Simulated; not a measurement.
```xyz
8
charge 0, multiplicity 1
Li   -1.8250   -1.4298   -0.1888
O    -0.1496   -1.7731   -0.9160
Si    0.2885    1.5556    0.7625
B    -1.2832    0.4942    0.6896
H     0.4654    2.7574   -0.1026
H     1.1397    1.6177    1.9854
H     0.2236   -0.9238   -0.5726
H     0.5298   -2.2442   -1.4018
```

What structure does this define?

It has 8 atoms: 1 boron, 4 hydrogen, 1 lithium, 1 oxygen and 1 silicon (BH4LiOSi). This geometry has Cs symmetry. Coordination, clear cases only: 1 Li bent; 1 B bent.

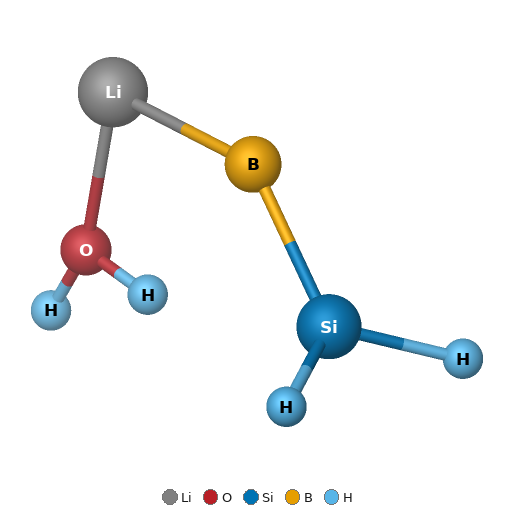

Simulated data, not a measurement (program: the program).

Timing: the CCSD(T)/def2-TZVPP run behind this (8 atoms in its input) needed 38 s of wall time on 2 threads of Arm Neoverse V2. The host was shared, so the time is rough. The program was a development build.
